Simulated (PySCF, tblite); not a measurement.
# C₄H₄Se₂: dynamics, then NMR shifts on frames, part 2 of 2

tblite 0.8.0 and PySCF 2.14.0. Atoms count from 0. The steps go on from the part before.

## (4) Nuclear shieldings: 425 fs, PBE0/pcSseg-1

What the job is given:

```
{"job": {"kind": "nmr", "xc": "PBE0", "basis": "pcSseg-1", "pop": false}, "charge": 0, "multiplicity": 1}
C     -1.241600     1.024800     0.496000
C     -1.669600    -0.203200     0.613300
Se    -0.833300    -1.734800    -0.055500
C      0.861600    -1.305700     0.678000
C      1.342300    -0.121800     0.382200
Se     0.347700     1.409500    -0.403200
H     -1.732500     1.845900     0.954300
H     -2.650500    -0.476600     0.961200
H      1.575800    -1.998100     1.099700
H      2.229400     0.230100     0.912000
```

Method: GIAO PBE0/pcSseg-1 NMR shielding, non-relativistic, gas phase.

Standard output:

```text
coarse grid: 45272 points
cycle   1  E = -4956.5401613309  dE = -1.006e+00  |g| = 9.779e-01  |ddm| = 3.660e+00
cycle   2  E = -4956.5357296277  dE =  4.432e-03  |g| = 6.746e-01  |ddm| = 6.623e-01
cycle   3  E = -4956.5700717713  dE = -3.434e-02  |g| = 2.170e-01  |ddm| = 6.251e-01
cycle   4  E = -4956.5798387318  dE = -9.767e-03  |g| = 5.636e-02  |ddm| = 2.908e-01
cycle   5  E = -4956.5807207240  dE = -8.820e-04  |g| = 7.252e-03  |ddm| = 6.106e-02
cycle   6  E = -4956.5807291150  dE = -8.391e-06  |g| = 4.021e-03  |ddm| = 1.135e-02
cycle   7  E = -4956.5807332331  dE = -4.118e-06  |g| = 9.192e-04  |ddm| = 4.265e-03
final grid: 92472 points
cycle   8  E = -4956.5807359088  dE =  3.555e-07  |g| = 1.551e-03  |ddm| = 2.810e-03
cycle   9  E = -4956.5807342774  dE =  1.631e-06  |g| = 2.927e-03  |ddm| = 4.218e-03
cycle  10  E = -4956.5807365082  dE = -2.231e-06  |g| = 2.304e-04  |ddm| = 2.765e-03
cycle  11  E = -4956.5807365179  dE = -9.761e-09  |g| = 2.575e-05  |ddm| = 2.395e-04
cycle  12  E = -4956.5807365181  dE = -1.428e-10  |g| = 1.281e-05  |ddm| = 3.426e-05
converged SCF energy = -4956.5807365181

GIAO shielding tensors (ppm)
atom      isotropic    diamagn.    paramagn.     s11        s22        s33       span
  0 C       53.729     253.193    -199.465    -47.615     52.546    156.255    203.869
  1 C       51.764     251.963    -200.199    -46.500     53.028    148.763    195.264
  2 Se    1344.328    2997.285   -1652.957    612.578   1613.756   1806.650   1194.072
  3 C       49.902     254.625    -204.723    -68.782     70.753    147.736    216.518
  4 C       36.380     252.444    -216.064    -60.379     34.891    134.627    195.006
  5 Se    1270.506    2996.964   -1726.458    483.510   1569.522   1758.486   1274.976
  6 H       25.071      29.698      -4.628     20.056     25.513     29.643      9.587
  7 H       24.654      29.215      -4.561     18.199     25.775     29.987     11.789
  8 H       24.174      29.034      -4.860     20.287     24.577     27.657      7.370
  9 H       24.665      28.857      -4.192     18.608     25.861     29.525     10.917
```

It took 27 s on 1 thread of Intel Xeon Platinum 8375C at 2.90GHz, shared host; peak memory 0.89 GiB.

In short: δ C4 150.5, C3 137.0, C1 135.2, C0 133.2, H8 7.54, H7 7.06 ppm.

## (5) NMR shieldings: 625 fs, PBE0/pcSseg-1

What the job is given:

```
{"job": {"kind": "nmr", "xc": "PBE0", "basis": "pcSseg-1", "pop": false}, "charge": 0, "multiplicity": 1}
C     -1.383200     0.773400     0.173800
C     -1.680000    -0.478700     0.464800
Se    -0.677900    -1.978700     0.234300
C      1.117500    -1.107000     0.723900
C      1.492900     0.088900     0.527000
Se     0.470000     1.451400    -0.250500
H     -2.116000     1.547700     0.457200
H     -2.667200    -0.815800     0.787400
H      1.710400    -1.872500     1.115800
H      2.497600     0.426800     0.932500
```

Level: GIAO PBE0/pcSseg-1 NMR shielding, non-relativistic, gas phase.

Standard output:

```text
coarse grid: 45272 points
cycle   1  E = -4956.5312903554  dE = -1.112e+00  |g| = 9.773e-01  |ddm| = 3.601e+00
cycle   2  E = -4956.5246586916  dE =  6.632e-03  |g| = 6.807e-01  |ddm| = 6.532e-01
cycle   3  E = -4956.5600706553  dE = -3.541e-02  |g| = 2.320e-01  |ddm| = 6.302e-01
cycle   4  E = -4956.5716252322  dE = -1.155e-02  |g| = 6.058e-02  |ddm| = 2.975e-01
cycle   5  E = -4956.5725998742  dE = -9.746e-04  |g| = 1.188e-02  |ddm| = 6.222e-02
cycle   6  E = -4956.5726323806  dE = -3.251e-05  |g| = 3.892e-03  |ddm| = 1.419e-02
cycle   7  E = -4956.5726360921  dE = -3.712e-06  |g| = 8.026e-04  |ddm| = 4.119e-03
final grid: 92472 points
cycle   8  E = -4956.5726303335  dE =  1.065e-07  |g| = 1.132e-03  |ddm| = 2.568e-03
cycle   9  E = -4956.5726297826  dE =  5.509e-07  |g| = 1.863e-03  |ddm| = 2.997e-03
cycle  10  E = -4956.5726306150  dE = -8.324e-07  |g| = 2.363e-04  |ddm| = 1.860e-03
cycle  11  E = -4956.5726306271  dE = -1.210e-08  |g| = 2.427e-05  |ddm| = 2.369e-04
cycle  12  E = -4956.5726306272  dE = -1.100e-10  |g| = 1.224e-05  |ddm| = 3.372e-05
converged SCF energy = -4956.5726306272

GIAO shielding tensors (ppm)
atom      isotropic    diamagn.    paramagn.     s11        s22        s33       span
  0 C       50.846     250.732    -199.885    -44.814     49.736    147.618    192.431
  1 C       57.113     253.985    -196.871    -47.548     52.640    166.249    213.797
  2 Se    1326.608    2997.722   -1671.115    383.599   1746.189   1850.035   1466.436
  3 C       58.152     250.901    -192.749    -31.431     47.978    157.911    189.342
  4 C       64.208     253.884    -189.675    -37.552     77.406    152.770    190.322
  5 Se    1342.451    2995.843   -1653.392    559.790   1647.945   1819.618   1259.827
  6 H       24.959      27.822      -2.863     20.200     25.368     29.308      9.108
  7 H       24.569      28.402      -3.833     19.051     25.056     29.599     10.549
  8 H       26.102      30.025      -3.923     19.938     27.218     31.150     11.211
  9 H       24.234      26.924      -2.690     19.596     24.059     29.047      9.451
```

Wall time 25 s (1 thread of Intel Xeon Platinum 8375C at 2.90GHz, shared host); peak memory 0.86 GiB.

This run: δ C0 136.1, C1 129.8, C3 128.8, C4 122.7, H9 7.48, H7 7.15 ppm.

## (6) Nuclear shieldings: 800 fs, PBE0/pcSseg-1

What the job is given:

```
{"job": {"kind": "nmr", "xc": "PBE0", "basis": "pcSseg-1", "pop": false}, "charge": 0, "multiplicity": 1}
C     -1.399000     0.908400    -0.218800
C     -1.695100    -0.327200     0.022900
Se    -0.292100    -1.661600     0.406000
C      0.988400    -0.602500     1.290900
C      1.060000     0.735300     1.254000
Se     0.238500     1.854000     0.047600
H     -2.110500     1.594100    -0.643200
H     -2.645100    -0.787100    -0.213000
H      1.584200    -1.111000     2.071400
H      1.517600     1.260000     2.102800
```

Level: GIAO PBE0/pcSseg-1 NMR shielding, non-relativistic, gas phase.

Standard output:

```text
coarse grid: 45272 points
cycle   1  E = -4956.5441645965  dE = -1.070e+00  |g| = 9.719e-01  |ddm| = 3.629e+00
cycle   2  E = -4956.5420417736  dE =  2.123e-03  |g| = 6.608e-01  |ddm| = 6.154e-01
cycle   3  E = -4956.5740214866  dE = -3.198e-02  |g| = 2.071e-01  |ddm| = 5.730e-01
cycle   4  E = -4956.5825420961  dE = -8.521e-03  |g| = 5.408e-02  |ddm| = 2.639e-01
cycle   5  E = -4956.5833438306  dE = -8.017e-04  |g| = 9.321e-03  |ddm| = 5.840e-02
cycle   6  E = -4956.5833607876  dE = -1.696e-05  |g| = 4.330e-03  |ddm| = 1.334e-02
cycle   7  E = -4956.5833656539  dE = -4.866e-06  |g| = 8.491e-04  |ddm| = 4.549e-03
final grid: 92472 points
cycle   8  E = -4956.5833817791  dE =  2.196e-07  |g| = 1.321e-03  |ddm| = 2.660e-03
cycle   9  E = -4956.5833807193  dE =  1.060e-06  |g| = 2.394e-03  |ddm| = 3.386e-03
cycle  10  E = -4956.5833821970  dE = -1.478e-06  |g| = 2.459e-04  |ddm| = 2.252e-03
cycle  11  E = -4956.5833822085  dE = -1.150e-08  |g| = 1.931e-05  |ddm| = 2.591e-04
cycle  12  E = -4956.5833822086  dE = -6.730e-11  |g| = 6.307e-06  |ddm| = 2.731e-05
converged SCF energy = -4956.5833822086

GIAO shielding tensors (ppm)
atom      isotropic    diamagn.    paramagn.     s11        s22        s33       span
  0 C       50.753     252.385    -201.632    -43.853     27.716    168.396    212.249
  1 C       64.672     253.836    -189.164    -40.748     76.499    158.263    199.011
  2 Se    1355.195    2996.293   -1641.098    614.009   1596.847   1854.729   1240.721
  3 C       41.205     252.601    -211.396    -63.339     33.915    153.039    216.378
  4 C       62.996     254.495    -191.499    -48.560     63.493    174.055    222.615
  5 Se    1490.292    2996.358   -1506.066    813.624   1734.580   1922.671   1109.047
  6 H       25.446      28.935      -3.489     19.147     26.481     30.711     11.564
  7 H       25.472      29.218      -3.746     21.551     25.512     29.354      7.802
  8 H       24.567      27.975      -3.408     19.904     25.539     28.260      8.356
  9 H       25.389      28.205      -2.816     20.328     26.041     29.799      9.471
```

Run time: 25 s. Hardware: 1 thread of Intel Xeon Platinum 8375C at 2.90GHz, shared host; peak memory 0.9 GiB.

This run: δ C3 145.7, C0 136.2, C4 123.9, C1 122.3, H8 7.15, H9 6.33 ppm.

## (7) Nuclear shieldings: 1000 fs, PBE0/pcSseg-1

What the job is given:

```
{"job": {"kind": "nmr", "xc": "PBE0", "basis": "pcSseg-1", "pop": false}, "charge": 0, "multiplicity": 1}
C     -1.701200     1.385000    -0.354500
C     -1.982400     0.065400    -0.459900
Se    -0.635900    -1.309000     0.220400
C     -0.288600    -0.297900     1.881100
C      0.008000     0.989600     1.935000
Se     0.050900     1.957000     0.208600
H     -2.411200     2.182500    -0.524400
H     -2.958700    -0.294200    -0.748500
H     -0.347800    -1.017800     2.758400
H      0.294900     1.687700     2.706600
```

With the program's defaults for keys left out, this is: GIAO PBE0/pcSseg-1 NMR shielding, non-relativistic, gas phase.

Standard output:

```text
coarse grid: 45272 points
cycle   1  E = -4956.5454543377  dE = -1.381e+00  |g| = 9.573e-01  |ddm| = 3.552e+00
cycle   2  E = -4956.5507736882  dE = -5.319e-03  |g| = 6.050e-01  |ddm| = 5.695e-01
cycle   3  E = -4956.5709520323  dE = -2.018e-02  |g| = 1.950e-01  |ddm| = 5.017e-01
cycle   4  E = -4956.5776958503  dE = -6.744e-03  |g| = 6.865e-02  |ddm| = 2.748e-01
cycle   5  E = -4956.5790610113  dE = -1.365e-03  |g| = 1.174e-02  |ddm| = 7.531e-02
cycle   6  E = -4956.5790926665  dE = -3.166e-05  |g| = 4.389e-03  |ddm| = 1.458e-02
cycle   7  E = -4956.5790978123  dE = -5.146e-06  |g| = 7.550e-04  |ddm| = 4.407e-03
final grid: 92472 points
cycle   8  E = -4956.5790754826  dE =  4.347e-08  |g| = 1.004e-03  |ddm| = 2.470e-03
cycle   9  E = -4956.5790750185  dE =  4.641e-07  |g| = 1.681e-03  |ddm| = 2.541e-03
cycle  10  E = -4956.5790756968  dE = -6.783e-07  |g| = 2.774e-04  |ddm| = 1.580e-03
cycle  11  E = -4956.5790757147  dE = -1.789e-08  |g| = 2.171e-05  |ddm| = 2.646e-04
cycle  12  E = -4956.5790757148  dE = -8.549e-11  |g| = 9.092e-06  |ddm| = 2.881e-05
converged SCF energy = -4956.5790757148

GIAO shielding tensors (ppm)
atom      isotropic    diamagn.    paramagn.     s11        s22        s33       span
  0 C       39.211     254.290    -215.079    -66.404     42.488    141.549    207.953
  1 C       20.929     251.564    -230.635    -79.362     25.714    116.435    195.797
  2 Se     965.626    2997.539   -2031.913     60.631   1314.226   1522.022   1461.392
  3 C       40.481     251.841    -211.360    -54.304     38.734    137.013    191.317
  4 C       41.465     253.669    -212.203    -48.695     34.399    138.692    187.387
  5 Se    1127.042    2999.219   -1872.176    404.707   1443.856   1532.564   1127.857
  6 H       23.907      29.070      -5.163     19.358     24.598     27.764      8.406
  7 H       23.623      28.732      -5.109     19.463     24.983     26.422      6.959
  8 H       23.237      26.966      -3.729     17.802     23.413     28.496     10.694
  9 H       23.394      29.569      -6.175     18.026     23.082     29.075     11.049
```

Wall time 24 s (1 thread of Intel Xeon Platinum 8375C at 2.90GHz, shared host); peak memory 0.89 GiB.

In short: δ C1 166.0, C0 147.7, C3 146.4, C4 145.5, H8 8.48, H9 8.32 ppm.

## (8) Comparing the runs: NMR shifts

Shifts (ppm) of some atoms, chosen among heavy atoms and hydrogens apart, with basis size and wall time:

```
  frame     C3     C4     C1    H8    H9  Se5  Se2  functions  time
 250 fs  138.5  128.6  125.6  7.41  6.44  373  337        170  31 s
 425 fs  137.0  150.5  135.2  7.54  7.05  488  414        170  27 s
 625 fs  128.8  122.7  129.8  5.62  7.48  416  432        170  25 s
 800 fs  145.7  123.9  122.3  7.15  6.33  268  403        170  25 s
1000 fs  146.4  145.5  166.0  8.48  8.32  631  793        170  24 s
```

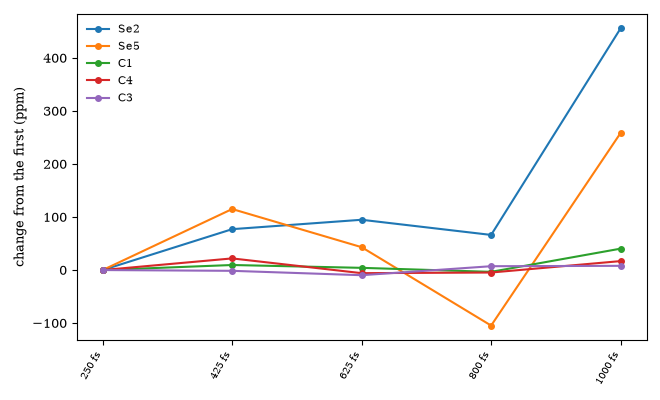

How five of the tabulated atoms move from run to run.

## (9) Results

This closing draws on all 2 parts.

| quantity | value |
| --- | --- |
| thermostat | 400 K |
| mean temperature, second half | 423 K |
| mean potential energy above the minimum | 0.48 eV |
| 13C shifts against TMS (PBE0/pcSseg-1, 250 fs) | 138.5, 130.2, 128.6, 125.6 ppm |
| 1H shifts against TMS (PBE0/pcSseg-1, 250 fs) | 7.41, 6.44, 6.33, 6.11 ppm |
| 77Se shifts against Me2Se (PBE0/pcSseg-1, 250 fs) | 373, 337 ppm |
| surface potential, least and greatest | -0.87 V and 1.24 V |
| range of the shift of Se2 | 337 to 793 ppm |

What this shows: In the second half the potential energy averages 0.48 eV above the minimum; equipartition over 24 harmonic modes at 400 K would give 0.41 eV. With 10 atoms the temperature swings widely (156 to 597 K). Shifts at one fixed geometry are not the observed spectrum, which averages over the motion. In the first frame run (250 fs): The widest tensor belongs to Se5: span 1257 ppm, with a paramagnetic part of -1611 ppm. At PBE0/pcSseg-1, counted by nearest atom on the grid, the HOMO lies on Se2, Se5 about 33 % each; 4 C atoms about 7 % each, the LUMO on C3, C4 about 20 % each; C0, C1 about 15 % each. Across the 5 runs the shift of Se2 moves most, between 337 (250 fs) and 793 ppm (1000 fs). Spin-orbit coupling is left out, which matters for shieldings and couplings at and beside the heavy atoms.
